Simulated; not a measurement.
# Transmission over the surface Brillouin zone: Σ3(111) grain boundary in bcc Ta

Electrons pass Σ3(111) grain boundary in bcc Ta along the stacking direction (r²SCAN). Each point is one wave vector in the plane, which is kept on the way through; one spin is counted, at the Fermi level. The mesh has 16 × 16 points. Spin–orbit coupling is left out.

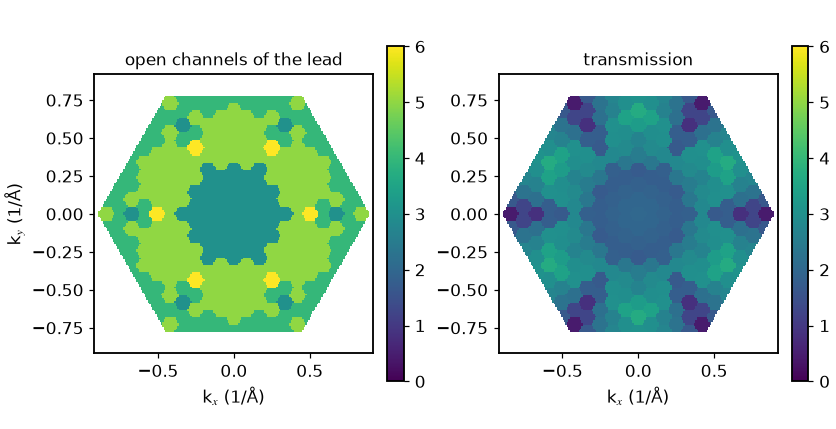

Averaged over the zone the lead offers 4.35 channels a cell and 2.4 pass, 54 %.

Unless a measurement is named, the values are calculated.

Cost of the run (SCF and transmission, r2SCAN, Ta, 44 atoms, k-mesh 6×6×1, cutoff 500 eV): 8.7 min of wall time on 4 threads of Arm Neoverse V1, shared host.
